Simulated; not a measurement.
**H9InN2 (In(NH3)2H3): density, localisation and related maps**

```yaml
atoms:
  - { symbol: In, position_ang: [0.0006, -0.0001, 0.0000] }
  - { symbol: N, position_ang: [-0.0096, -0.0190, 2.5449] }
  - { symbol: H, position_ang: [-0.9577, 0.0388, 2.9178] }
  - { symbol: H, position_ang: [0.5141, 0.7679, 2.9289] }
  - { symbol: H, position_ang: [0.4097, -0.8713, 2.9177] }
  - { symbol: N, position_ang: [0.0095, 0.0188, -2.5449] }
  - { symbol: H, position_ang: [-0.9378, 0.0256, -2.9238] }
  - { symbol: H, position_ang: [0.4813, -0.8015, -2.9265] }
  - { symbol: H, position_ang: [0.4881, 0.8410, -2.9139] }
  - { symbol: H, position_ang: [1.7513, -0.0109, 0.0063] }
  - { symbol: H, position_ang: [-0.8653, 1.5215, 0.0078] }
  - { symbol: H, position_ang: [-0.8843, -1.5107, -0.0143] }
```

Geometry: r2SCAN-D4/def2-SVP; core potentials replace the inner electrons of In.

Level of theory: RKS PBE0-D4/def2-TZVP.

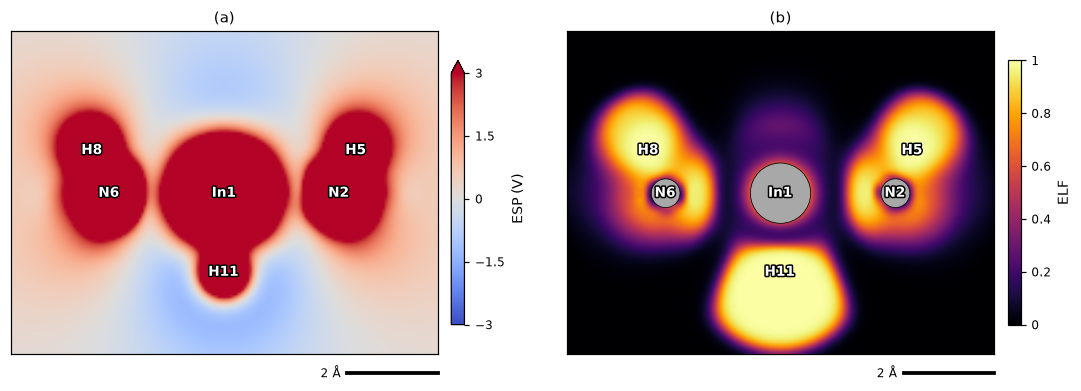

Figure 1. (a) electrostatic potential; (b) electron localisation function on the plane of atoms In1, N6 and H8. Grey discs cover the atomic cores in the ELF map.

> What does the map show?

The plane passes through In, N and H nuclei.
In–N (2.54 Å): the ELF peaks at about 0.95 in the valence shell of N, 0.7 Å from its nucleus, and drops to about 0.10 between the two atoms.
N–H (1.02 Å): the ELF climbs to about 1 towards the hydrogen, as it does in any bond to H (an ordinary covalent bond to hydrogen).
In–H (1.75 Å): the ELF climbs to about 1 towards the hydrogen.
In this plane, outside the dense part of the molecule, the potential is most negative (−1.3 V) near H11.

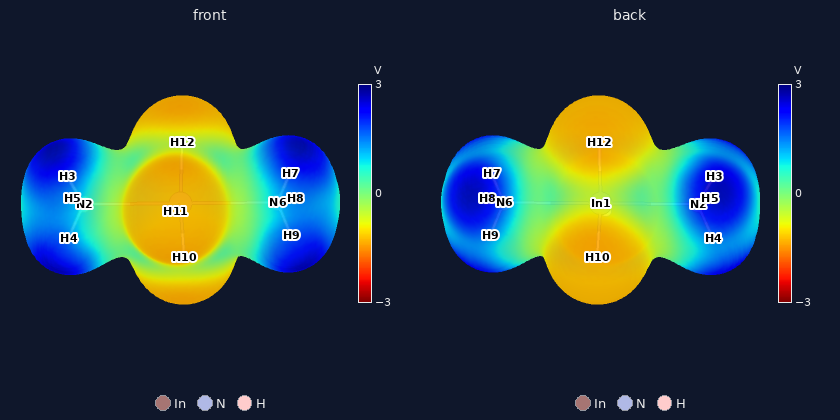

Figure 2. The molecular electrostatic potential painted on the density surface at 0.004 e/bohr³, seen from the front and from behind; red is negative and blue positive.

> Which sites attract a positive test charge, and which a negative one?

A positive charge is drawn to the negative regions and a negative charge to the positive ones. The most negative region (about −1.4 V, or −32 kcal/mol for a unit charge) lies over H10, H11 and H12, the most positive (about +2.7 V, or +62 kcal/mol for a unit charge) over the H atoms.

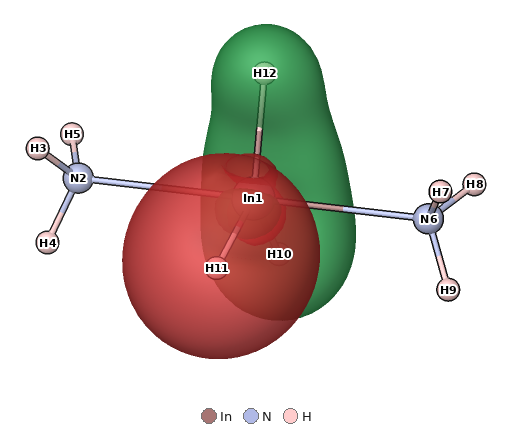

Figure 3. The HOMO at ±0.1 Å⁻³ᐟ² (green and red are the two phases), seen at a tilt.

> What is the character of this orbital?

It lies mainly on H11 (about 40 %), In1 (about 40 %), H10 (about 15 %) and H12 (about 5 %). It is one of a degenerate set, so its orientation is arbitrary. Its energy is −6.75 eV.

Timing: the PBE0-D4/def2-TZVP single point behind this (12 atoms in its input) took 1.6 s of wall time on 4 threads of Arm Neoverse V1. Command: `dft run in.yaml --threads 4 --pin off --events-out ev --progress --plain --max-ram 3916MiB`. The host was shared with other jobs. The program was a development build.
